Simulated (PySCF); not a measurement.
# GaH2Br: excited-state calculation

GaH2Br, computed with TDDFT B97-2/6-31G*, vertical, gas phase, core orbitals frozen in the response (PySCF 2.14.0).

The geometry comes from this level: GFN2-xTB. It belongs to a series of runs on one base structure; here: B97-2/6-31G*; 6 states.

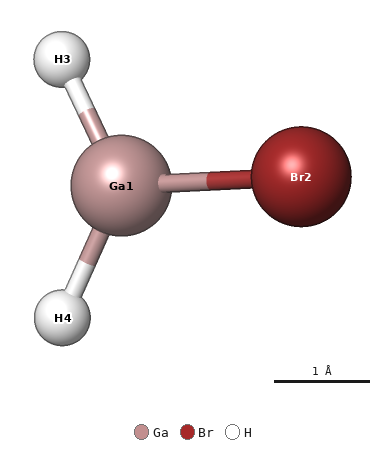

Fig. 1: The structure as given in the input (ball-and-stick view, seen at a tilt; atoms are numbered from 1 in the order of the input). Sticks mark near contacts.

## Input
```
{"job": {"kind": "uv", "xc": "B97-2", "basis": "6-31G*", "nstates": 6, "ntriplets": 5, "tda": false}, "charge": 0, "multiplicity": 1}
Ga    -0.181889     0.041164     0.075113
Br     1.991050    -0.428470    -0.356182
H     -0.524481     1.323777     0.885851
H     -1.274446    -0.931698    -0.451304
```

The first line tells a small driver script what to run in PySCF; the rest is the geometry in Å.

Launched with:
```bash
OMP_NUM_THREADS=1 python <driver script> task.json out
```

## The program's output
```
coarse grid: 19696 points
cycle   1  E = -4500.8024011844  dE = -1.508e+00  |g| = 3.849e-01  |ddm| = 1.968e+00
cycle   2  E = -4500.7798900052  dE =  2.251e-02  |g| = 5.574e-01  |ddm| = 1.020e+00
cycle   3  E = -4500.8315940823  dE = -5.170e-02  |g| = 1.992e-02  |ddm| = 5.556e-01
cycle   4  E = -4500.8316671581  dE = -7.308e-05  |g| = 6.071e-03  |ddm| = 2.627e-02
cycle   5  E = -4500.8316705882  dE = -3.430e-06  |g| = 2.343e-03  |ddm| = 7.977e-03
final grid: 37112 points
cycle   6  E = -4500.8315819609  dE =  4.465e-07  |g| = 2.834e-03  |ddm| = 7.919e-03
cycle   7  E = -4500.8315810041  dE =  9.568e-07  |g| = 3.562e-03  |ddm| = 9.015e-03
cycle   8  E = -4500.8315840427  dE = -3.039e-06  |g| = 3.322e-04  |ddm| = 4.801e-03
cycle   9  E = -4500.8315840525  dE = -9.875e-09  |g| = 3.093e-05  |ddm| = 1.342e-04
cycle  10  E = -4500.8315840528  dE = -2.265e-10  |g| = 1.484e-06  |ddm| = 4.601e-05
```

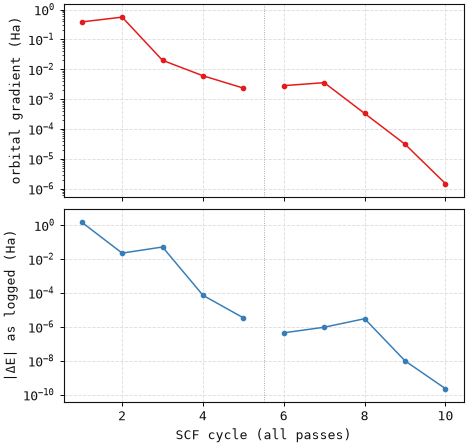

Fig. 2: Convergence of the self-consistent field: orbital gradient and size of the energy change against the SCF cycle. The dotted line marks the change from a coarse to the final integration grid. The first 5 cycles use a coarse grid, the final grid takes over at cycle 6, and the field converges after 10 cycles in all.

```
converged SCF energy = -4500.8315840528

Static polarisability (au): isotropic 40.203, principal 27.483 36.225 56.902

Singlet excitations
state   eV       nm        f      main configurations
  1   4.7815    259.3   0.00000   H->L 1.00
  2   5.7617    215.2   0.05092   H-1->L 0.96
  3   6.1899    200.3   0.00000   H-2->L 1.00
  4   6.3102    196.5   0.00347   H-3->L 0.99
  5   6.5290    189.9   0.04714   H->L+1 0.98
  6   7.0024    177.1   0.03642   H-1->L+1 0.99

Triplet excitations (Tamm-Dancoff, eV): 4.6150 5.1864 5.8866 5.9954 6.0092
```

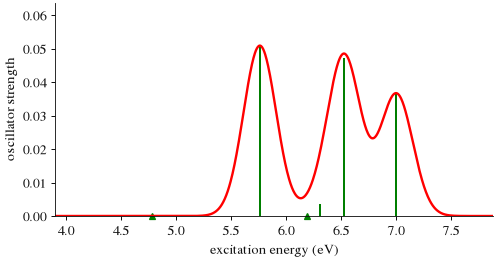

Fig. 3: Computed excitations as sticks (degenerate states added up, dark ones marked on the axis), with a Gaussian envelope of 0.35 eV full width at half maximum, scaled to the tallest. Of the 6 states the lowest lies at 4.78 eV (f = 0.000); the strongest line is at 5.76 eV, or 215 nm (f = 0.051).

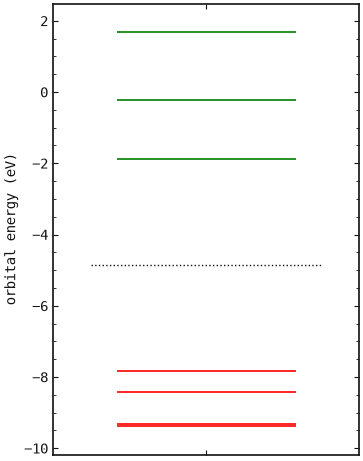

Fig. 4: Orbital energies near the frontier; the dotted line parts filled from empty levels, and levels within 0.02 eV of each other stand side by side. Highest filled −7.83 eV, lowest empty −1.88 eV, 5.95 eV apart.

## Results in brief

- outcome: converged
- total energy: −4500.831584 hartree
- HOMO: −7.83 eV
- LUMO: −1.88 eV
- dipole moment: 1.56 D
- mean polarisability: 40.20 a.u.
- lowest singlet excitation: 4.78 eV
- hardware: 1 CPU thread, shared host
- wall time: 2.5 s
- peak memory: 0.33 GiB

Settings chosen away from the usual ones: B97-2/6-31G*; 6 states. Spin–orbit coupling is left out, which matters for the heavy atoms.

Hardware: one thread of Intel Xeon Platinum 8488C. The machine was shared with other jobs.
